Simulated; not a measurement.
# Mn: one candidate structure, part 2 of 2

Aim: relax Mn from this start, dhcp type (P6_3/mmc, No. 194), and see where it ends.

DFT r2SCAN, scalar-relativistic, plane waves, PAW. The steps go on from the part before.

### 4 The relaxation

File input.yaml:

```yaml
crystal:
  lattice:
    - [2.8183810192, 0.0, 0.0]
    - [-1.4091905096, 2.4407895602, 0.0]
    - [0.0, 0.0, 9.0151969096]
  atoms:
    - { symbol: Mn, position: [0.0, 0.0, 0.0], spin: 4.2 }
    - { symbol: Mn, position: [0.0, 0.0, 0.5], spin: 4.2 }
    - { symbol: Mn, position: [0.3333333333, 0.6666666667, 0.75], spin: 4.2 }
    - { symbol: Mn, position: [0.6666666667, 0.3333333333, 0.25], spin: 4.2 }
basis:
  ecutwfc: 500
kpoints:
  mp_grid: { grid: [18, 18, 6] }
hamiltonian:
  xc: r2scan
scf:
  occupations: { method: gaussian, width: 0.1 }
output:
  forces: true
  stress: true
  eigenvalues: true
  populations: true
magnetization:
  spin_polarized: true
relax:
  adjacent_minimum: "off"
  f_tol: 0.01
  max_steps: 80
  cell: { stress_tol: 0.05 }
```

Log:

```text
Warning: RAYON_NUM_THREADS=1 ignored (pool sized by the plan → 1); use --threads N
Engine: dft, x86_64-unknown-linux-gnu
Pseudopotentials: kind: paw
Pseudopotential: Mn, paw, valence charge 15, recommended cutoff 500 eV (meta_gga), Mn.paw
Functional definition: r2SCAN
  parameter k0 = 0.174
  parameter k1 = 0.065
  parameter a1 = 4.9479
  exchange = r2scan_x(k0 = k0, k1 = k1, a1 = a1)
  correlation = r2scan_c
Crystal: 4 atoms, lattice volume = 62.016 Å³
Basis set: ecut = 500 eV, 1593 PW (Γ), exchange–correlation on 96×96×288 points (64 copies of the dense FFT grid, shifted against one another)
Bands: 47, of which v1, the nominal top of the filled ones, is band 30 counted from 1 (29 counted from 0)
Symmetry: 24 space group operations
Space group: P63/mmc (ITA 194), of the structure as read, at distance tolerance 4.0e-5 Å
Magnetic group: BNS 194.263 (UNI 1493), of the structure as read, at distance tolerance 4.0e-5 Å
k-points: 148 of 1944
Non-local potential: Mn, projectors of the file, l = 0: 3, l = 1: 2, l = 2: 3, l = 3: 1
PAW form: soft (Blöchl's): semilocal exchange-correlation on the pseudo side does not see the compensation charge
PAW frozen core: Mn, regenerated for the run's functional (the file was generated under x = pbe(κ = 0.804, μ = 0.2195149727645171), c = pbe(β = 0.06672455060314922))
PAW one-centre angular grid: Mn, 590 points (default); XC on 160 Gauss nodes
Initial density: superposition of atomic densities (chi_scale 0.1, normalization cell)
Starting moments: Σ|m| = 16.8 μB on 4 of 4 sites
Initial wavefunctions: pseudopotential atomic-orbital guess
Functional: x = r2scan, c = r2scan; τ floored in thin density (d = 2e-4 eV/Å³)
iter 1 solved again at ethr=4.46e-4 eV; its pass at ethr=3.10e-3 eV (dr2=2.68e-1 eV) is discarded
SCF iter   1: F=—  HF=-15613.360245 eV  |F-HF|=—  |Δ(HF+E_count)|=         —  Δρ=1.65e-2 (↑1.15e-2 ↓1.65e-2)  dr2=3.03e-1  dr2_τ=9.33e-3  dr2_m=4.94e-2  M=15.804 μB ∫|m|=15.876 μB  β_m=1.00  ethr=4.46e-4  ⟨swp⟩=2.9  Hψ=70358  notcnv=0
Mixer restart at iter 1: flushing history
eigensolver tolerance schedule calibrated: the retry pair's looser diagonalisation under-reported the residual by θ = 0.12 (0.14/decade); ethr = c·dr2/N_el runs at the constant in force after the calibration composes with the one it found (an armed cap, an earlier calibration), c = 5.2e-2
preconditioner: auto → Kerker (q_TF=auto, 2.713 Å⁻¹)  [metal: Δε(μ)=0.003 eV  Ē_g=8.651 eV  σ=0.100 eV  W_gap=0.02  n_scr=24 (ndim 8)  ℏωp=25.0 eV  f_vac=0.000  D(μ)=4.07/eV (n_scr^D=50)]
spin=Collinear: Kerker preconditioning applied to the charge; magnetization (m = ρ↑ − ρ↓) channel mixes plain (no charge-response kernel on spin).
SCF iter   2: F=—  HF=-15614.086261 eV  |F-HF|=—  |Δ(HF+E_count)|=   7.26e-1  Δρ=9.61e-3 (↑9.61e-3 ↓9.23e-3)  dr2=7.73e-2  dr2_τ=8.20e-4  dr2_m=2.08e-2  M=15.501 μB ∫|m|=15.762 μB  β_m=1.00  ethr=2.62e-4  ⟨swp⟩=4.2  Hψ=30337  notcnv=0  defer=39  κ⁻¹=1.0e0(r=1)
SCF iter   3: F=—  HF=-15614.489147 eV  |F-HF|=—  |Δ(HF+E_count)|=         —  Δρ=7.36e-3 (↑6.67e-3 ↓7.36e-3)  dr2=5.80e-2  dr2_τ=1.39e-3  dr2_m=7.43e-4  M=15.345 μB ∫|m|=15.696 μB  β_m=1.00  ethr=6.68e-5  ⟨swp⟩=2.0  Hψ=24102  notcnv=0  defer=1410  κ⁻¹=1.0e0(r=1)
SCF iter   4: F=—  HF=-15614.685065 eV  |F-HF|=—  |Δ(HF+E_count)|=   1.96e-1  Δρ=6.58e-3 (↑6.58e-3 ↓5.62e-3)  dr2=4.54e-2  dr2_τ=9.59e-4  dr2_m=7.89e-4  M=15.330 μB ∫|m|=15.688 μB  β_m=1.00  ethr=5.01e-5  ⟨swp⟩=2.7  Hψ=21049  notcnv=0  defer=1410  κ⁻¹=1.1e-2(r=2)
SCF iter   5: F=—  HF=-15615.028878 eV  |F-HF|=—  |Δ(HF+E_count)|=   3.44e-1  Δρ=2.90e-3 (↑2.90e-3 ↓2.29e-3)  dr2=9.41e-3  dr2_τ=1.38e-4  dr2_m=7.71e-4  M=15.294 μB ∫|m|=15.645 μB  β_m=1.00  ethr=3.92e-5  ⟨swp⟩=2.0  Hψ=25823  notcnv=0  defer=1410  κ⁻¹=2.9e-3(r=3)
SCF iter   6: F=—  HF=-15615.075999 eV  |F-HF|=—  |Δ(HF+E_count)|=   4.71e-2  Δρ=1.62e-3 (↑1.62e-3 ↓1.20e-3)  dr2=3.30e-3  dr2_τ=4.04e-5  dr2_m=2.62e-4  M=15.258 μB ∫|m|=15.624 μB  β_m=1.00  ethr=8.14e-6  ⟨swp⟩=2.7  Hψ=25699  notcnv=0  defer=1424  κ⁻¹=1.6e-3(r=4)
SCF iter   7: F=—  HF=-15615.080934 eV  |F-HF|=—  |Δ(HF+E_count)|=   4.94e-3  Δρ=4.91e-4 (↑3.73e-4 ↓4.91e-4)  dr2=3.53e-4  dr2_τ=4.26e-6  dr2_m=1.36e-5  M=15.231 μB ∫|m|=15.612 μB  β_m=1.00  ethr=2.85e-6  ⟨swp⟩=2.0  Hψ=25186  notcnv=0  defer=1424  κ⁻¹=1.3e-4(r=5)
SCF iter   8: F=—  HF=-15615.082579 eV  |F-HF|=—  |Δ(HF+E_count)|=   1.65e-3  Δρ=2.89e-4 (↑2.89e-4 ↓2.35e-4)  dr2=1.36e-4  dr2_τ=7.19e-7  dr2_m=8.50e-6  M=15.224 μB ∫|m|=15.608 μB  β_m=1.00  ethr=3.05e-7  ⟨swp⟩=2.0  Hψ=22859  notcnv=0  defer=1424  κ⁻¹=1.3e-4(r=6)
SCF iter   9: F=—  HF=-15615.082812 eV  |F-HF|=—  |Δ(HF+E_count)|=   2.32e-4  Δρ=2.41e-4 (↑2.41e-4 ↓1.10e-4)  dr2=4.65e-5  dr2_τ=6.70e-7  dr2_m=6.80e-6  M=15.224 μB ∫|m|=15.606 μB  β_m=1.00  ethr=1.18e-7  ⟨swp⟩=2.0  Hψ=22849  notcnv=0  defer=1424  κ⁻¹=2.4e-5(r=7)
SCF iter  10: F=—  HF=-15615.082815 eV  |F-HF|=—  |Δ(HF+E_count)|=   3.43e-6  Δρ=1.03e-4 (↑1.03e-4 ↓6.19e-5)  dr2=5.59e-6  dr2_τ=1.22e-7  dr2_m=1.38e-6  M=15.226 μB ∫|m|=15.607 μB  β_m=1.00  ethr=4.02e-8  ⟨swp⟩=2.0  Hψ=22805  notcnv=0  defer=1424  κ⁻¹=2.7e-6(r=8)
SCF iter  11: F=—  HF=-15615.082827 eV  |F-HF|=—  |Δ(HF+E_count)|=   1.17e-5  Δρ=4.98e-5 (↑3.70e-5 ↓4.98e-5)  dr2=3.78e-6  dr2_τ=3.20e-8  dr2_m=1.01e-7  M=15.226 μB ∫|m|=15.607 μB  β_m=1.00  ethr=4.83e-9  ⟨swp⟩=2.0  Hψ=22850  notcnv=0  defer=1424  κ⁻¹=1.0e-5(r=8)
SCF iter  12: F=—  HF=-15615.082830 eV  |F-HF|=—  |Δ(HF+E_count)|=   3.34e-6  Δρ=4.19e-5 (↑2.81e-5 ↓4.19e-5)  dr2=2.95e-6  dr2_τ=2.00e-8  dr2_m=7.60e-8  M=15.226 μB ∫|m|=15.607 μB  β_m=1.00  ethr=3.27e-9  ⟨swp⟩=1.8  Hψ=18461  notcnv=0  defer=1424  κ⁻¹=2.4e-6(r=8)
SCF iter  13: F=—  HF=-15615.082833 eV  |F-HF|=—  |Δ(HF+E_count)|=   2.74e-6  Δρ=3.64e-5 (↑3.64e-5 ↓1.51e-5)  dr2=1.05e-6  dr2_τ=9.21e-9  dr2_m=1.12e-7  M=15.225 μB ∫|m|=15.607 μB  β_m=1.00  ethr=2.55e-9  ⟨swp⟩=2.0  Hψ=22842  notcnv=0  defer=1424  κ⁻¹=2.2e-6(r=8)
SCF iter  14: F=—  HF=-15615.082835 eV  |F-HF|=—  |Δ(HF+E_count)|=   1.67e-6  Δρ=8.91e-6 (↑8.91e-6 ↓7.85e-6)  dr2=1.51e-7  dr2_τ=2.06e-9  dr2_m=5.53e-9  M=15.226 μB ∫|m|=15.607 μB  β_m=1.00  ethr=9.05e-10  ⟨swp⟩=2.0  Hψ=20707  notcnv=0  defer=1424  κ⁻¹=2.7e-6(r=8)
SCF iter  15: F=—  HF=-15615.082835 eV  |F-HF|=—  |Δ(HF+E_count)|=   4.41e-7  Δρ=4.11e-6 (↑3.79e-6 ↓4.11e-6)  dr2=1.83e-8  dr2_τ=4.55e-10  dr2_m=1.62e-10  M=15.226 μB ∫|m|=15.607 μB  β_m=1.00  ethr=1.31e-10  ⟨swp⟩=2.0  Hψ=22846  notcnv=0  defer=1424  κ⁻¹=2.3e-5(r=8)
SCF iter  16: F=—  HF=-15615.082835 eV  |F-HF|=—  |Δ(HF+E_count)|=   4.51e-8  Δρ=2.58e-6 (↑2.58e-6 ↓2.14e-6)  dr2=6.52e-9  dr2_τ=1.20e-10  dr2_m=3.40e-10  M=15.226 μB ∫|m|=15.607 μB  β_m=1.00  ethr=1.58e-11  ⟨swp⟩=2.0  Hψ=22844  notcnv=0  defer=1424  κ⁻¹=1.6e-5(r=8)
SCF iter  17: F=-15615.082835 eV  HF=-15615.082835 eV  |F-HF|=5.95e-9  |Δ(HF+E_count)|=   2.18e-8  Δρ=2.21e-6 (↑1.62e-6 ↓2.21e-6)  dr2=1.17e-8  dr2_τ=3.98e-11  dr2_m=2.81e-10  M=15.226 μB ∫|m|=15.607 μB  ethr=5.64e-12  ⟨swp⟩=6.9  Hψ=58070  notcnv=0
SCF 1 converged in 17 iterations: F = -15615.082835 eV  dr2 = 1.17e-8
relax step   1: F+E_penalty+E_count = -15615.08283536 eV  Δ(F+E_penalty+E_count) = +0.000e0 eV  max|allowed force component| = 1.064e-16 eV/Å  Δτ_max = 0.0000 Å  P = -0.506 GPa  Ω = 62.016 Å³  (17 SCF iters, dr2 threshold 1.00e-7 eV, accepted)
[... 18 lines left out ...]
relax step   2: F+E_penalty+E_count = -15615.08615758 eV  Δ(F+E_penalty+E_count) = -3.322e-3 eV  max|allowed force component| = 1.735e-16 eV/Å  Δτ_max = 0.0000 Å  P = +0.125 GPa  Ω = 61.582 Å³  energy of the carried Pulay correction = +3.041e-4 eV  (10 SCF iters, dr2 threshold 4.00e-7 eV, accepted)
[... 12 lines left out ...]
relax step   3: F+E_penalty+E_count = -15615.08622014 eV  Δ(F+E_penalty+E_count) = -6.257e-5 eV  max|allowed force component| = 9.021e-17 eV/Å  Δτ_max = 0.0000 Å  P = -0.004 GPa  Ω = 61.668 Å³  energy of the carried Pulay correction = +2.443e-4 eV  (8 SCF iters, dr2 threshold 1.50e-7 eV, accepted)
[... 14 lines left out ...]
relax step   4: F+E_penalty+E_count = -15615.08598496 eV  Δ(F+E_penalty+E_count) = +2.352e-4 eV  max|allowed force component| = 1.226e-16 eV/Å  Δτ_max = 0.0000 Å  P = -0.007 GPa  Ω = 61.668 Å³  stress off target by 1.42e-2 GPa  SCF on the basis re-selected at this cell (its energy is not comparable with the rows above)  (10 SCF iters)
basis re-selected at this cell: Δ(F+E_penalty+E_count) = +2.352e-4 eV, ΔP = -0.003 GPa vs the last step (what re-selecting the basis moved, of the pressure what is left beyond the Pulay correction that the steps carried, after the strain that the cell walked since its last selection, with what the two solves' SCF thresholds leave and, on support functions, any second-order correction that the steps lacked; it is no measure of the basis error at this ecutwfc). This SCF's stress stands 1.42e-2 GPa from its target on what of the cell is left free (relax.cell.stress_tol is 5.00e-2 GPa) and its largest allowed force component is 1.23e-16 eV/Å (relax.f_tol is 1.00e-2 eV/Å): within both
WARN: an SCF from antiferromagnetic starting moments (-4.20, 4.20, -4.20, 4.20 Bohr magnetons, atom by atom) was not made, by what the run has read of turns of its moments that order reads lower: the deck asks for what bars it, or types moments that do (magnetization.spin_polarized, in the input reference, names some of the keys), or the run goes by scf.lower_state_search: light, the default, which as a rule tries one only behind a close that has lost an order of both signs, or on which an open d or half-filled 4f shell of a PAW file has lost a moment that was set nearer to Hund's than to what is left; or, under a Hubbard U, one that names an f shell that the input leaves bare beside given moments, or a larger moment for a shell of low spin that is given one. standard, with a start from the atoms, tries one behind each close (in a relaxation, ahead of its steps or at their end). To set out from that order, type those moments (crystal.atoms[].spin; where shells were raised to Hund's moment, beside crystal.symmetry.detect: false) under scf.lower_state_search: light. The bands of the close that named these starting moments, or of the one ahead of a search that led to it (under cold or Methfessel-Paxton smearing those of the Gaussian ahead of it) read a cost of -243.23 meV for the turn to them, carried on from a small turn (-243.23 by the pairs of d shells alone)
SCF converged after 10 iterations
Stability not checked: this state was not tested for a lower state beside it, because the mixer in use, unlike msr1, does not test its closes by its own steps (another_mixer; see scf.mixing.algorithm and scf.lower_state_search)
Magnetization: 15.2046 μB (37.6023 up, 22.3977 down)
Absolute magnetization: 15.5793 μB (∫|ρ↑−ρ↓|, with the PAW one-centre terms)
Spin contamination: 0.4476 ħ² per cell (⟨S²⟩ above its minimum at these occupations)
Per-site moments (μB) at R_I (Å): [(3.792951492035738, 1.1484670353544382), (3.792951492035741, 1.1484670353544388), (3.781742085992099, 1.1484670353544382), (3.7817420859920987, 1.1484670353544388)]
Free energy (F): -15615.085985 eV
Harris-Foulkes:  -15615.085985 eV  (|F-HF|=5.46e-12)
Internal energy: -15615.070225 eV  (E = F + TS)
E sigma→0 (E₀):  -15615.078105 eV
Entropy (-TS):   -0.015760 eV (-3.940 meV/atom)
Fermi energy:    13.652547 eV
--- Per-component energies (eV) ---
  E_band       = -1079.057378
  E_kinetic    = 1202.400165
  E_local      = -7809.851058  (includes V_loc(G=0)·N_el)
  E_nonlocal   = 1001.798019
  E_hartree    = 3202.329382
  E_xc         = -431.185510
  E_vxc        = -634.532011  (∫ρ·V_xc dr)
  E_paw        = -5259.927785  (= ΣΔE_a)
  E_vpaw       = -1287.088339  (= ΣTr[D̂ρ^β])
  E_aug_tail   = -0.000017  (compensation charges beyond the density's cutoff)
  E_vtau       = 43.557295  (kinetic-family band-sum trace: ∫τ·v_τ [+ j·A + Jᵃ·Aᵃ] dr)
  E_ewald      = -7519.501249
  E_core_change = -1.132172  (= ΣΔE_core)
  E_smearing   = -0.015760  (= −TS)
  E_closure    = -0.000000  (closes the sum)
  Σ components = -15615.085985   (vs F -15615.085985, Δ=0.00e0)
--- Forces (eV/Å), atoms counted from 1 ---
  atom   1  Mn     0.00000000     0.00000000    -0.00000000
  atom   2  Mn    -0.00000000     0.00000000     0.00000000
  atom   3  Mn     0.00000000    -0.00000000     0.00000000
  atom   4  Mn    -0.00000000     0.00000000    -0.00000000
  max |Σ_I F_I| component: 2.78e-17 eV/Å
--- Stress (GPa, compression-positive) ---
       -0.014210      -0.000000       0.000000
       -0.000000      -0.014210      -0.000000
        0.000000      -0.000000       0.007135
  P = ⅓ Tr σ = -0.0071 GPa (-0.071 kbar)
--- Band table (eV; the first three rows and the last of 296) ---
  k-point 0 ↑: bands = ["-70.5770", "-70.5705", "-70.5314", "-70.5249", "-38.1586", "-38.0597", "-38.0313", "-37.9758", "-37.9758", "-37.9721", "-37.9721", "-37.9310", "-37.8990", "-37.8990", "-37.8953", "-37.8953", "5.7072", "7.5231", "7.6165", "8.9014", "10.7272", "10.7614", "10.8834", "10.8834", "10.9097", "10.9097", "10.9993", "11.1611", "11.1611", "11.1783", "11.1783", "11.6513", "11.6513", "11.9598", "11.9598", "12.1802", "12.1802", "12.5301", "12.5301", "13.1801", "18.1256", "25.4689", "25.4960", "31.4268", "31.7695", "32.6436", "32.9371"]
[... 3 lines left out ...]
--- Relaxed structure (3 steps of the walk, 3 accepted, 1 SCFs on fresh bases) ---
  F+E_penalty+E_count = -15615.08598496 eV   max|allowed force component| = 1.226e-16 eV/Å   (the final SCF, on the basis selected at the relaxed cell)
  cell:  # Å, volume = 61.6676 Å³
    - [2.8032186123545872, 0.0, 0.0]
    - [-1.4016093061772936, 2.4276585306604352, 0.0]
    - [0.0, 0.0, 9.061757903566585]
  atoms:
    - { symbol: Mn, position: [5.116703246779818e-35, -1.8986761514702273e-34, 3.894324028260933e-37] }
    - { symbol: Mn, position: [-2.895913980526418e-36, -2.4247162973321082e-34, 0.5] }
    - { symbol: Mn, position: [0.3333333333333333, 0.6666666666666667, 0.7500000000000001] }
    - { symbol: Mn, position: [0.6666666666666666, 0.3333333333333333, 0.25] }
--- Löwdin populations: 4 sites ---
  site symbol       q [e]    m [muB]
     0     Mn     14.7259     3.9263
     1     Mn     14.7259     3.9263
     2     Mn     14.7280     3.9144
     3     Mn     14.7280     3.9144
  spilling = 0.018203 (of n_electrons = 60.000000)
```

Caution: the run may have ended on a state that is not the lowest.

Run time: 3.1 min. Hardware: 1 thread of an x86-64 CPU, shared host; peak memory 1.2 GiB.

Step by step:

```csv
step,E - E(step 1) (eV/cell),largest force component (eV/Å),pressure (GPa),volume (Å³)
1,0.0000,0.0000,-0.51,62.02
2,-0.0033,0.0000,0.12,61.58
3,-0.0034,0.0000,0.00,61.67
4,-0.0031,0.0000,-0.01,61.67
```

Step 1 is the start. Step 4 repeats the geometry before it on a plane-wave basis chosen anew for that cell, so its energy need not be comparable with the rows above.

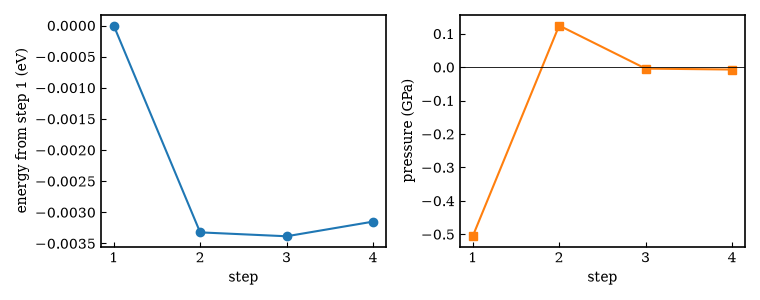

Energy and pressure along the relaxation.

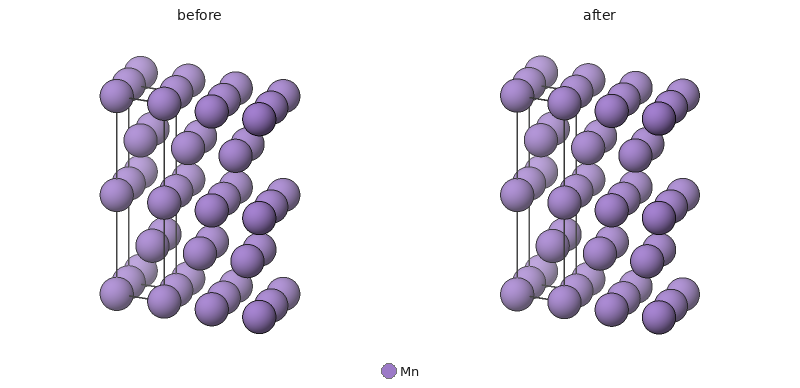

The structure before (left) and after (right) the relaxation, drawn at the same scale.

|  | before | after | change |
| --- | --- | --- | --- |
| a (Å) | 2.818 | 2.803 | -0.5 % |
| b (Å) | 2.818 | 2.803 | -0.5 % |
| c (Å) | 9.015 | 9.062 | +0.5 % |
| volume (Å³/atom) | 15.50 | 15.42 | -0.6 % |
| shortest distance (Å) | 2.780 | 2.784 | +0.2 % |
| space group (0.01 Å) | P6_3/mmc | P6_3/mmc | same |

The run keeps the 24 symmetry operations of the start, so it could not have lowered the symmetry.

Per atom:

| atom | moment in the atom's sphere (μB) | Löwdin electrons |
| --- | --- | --- |
| Mn1 | 3.79 | 14.73 |
| Mn2 | 3.79 | 14.73 |
| Mn3 | 3.78 | 14.73 |
| Mn4 | 3.78 | 14.73 |

The Löwdin counts miss 1.09 of the 60 electrons, which the atomic orbitals do not span, so they are no charges.

### 5 Results

This closing draws on all 2 parts. Changes of volume or cell count from the first structure of part 1.

| quantity | value |
| --- | --- |
| cell | a = 2.803 Å, b = 2.803 Å, c = 9.062 Å, α = 90.00°, β = 90.00°, γ = 120.00° |
| space group | P6_3/mmc (No. 194) |
| volume | 15.42 Å³/atom |
| gap on the mesh | none (metal) |
| largest moment | 3.79 μB |

What this shows: The space group stayed P6_3/mmc, and from the first guess the volume went from 13.93 to 15.42 Å³/atom. Other magnetic orders or occupations could lie lower; they were not searched in full.
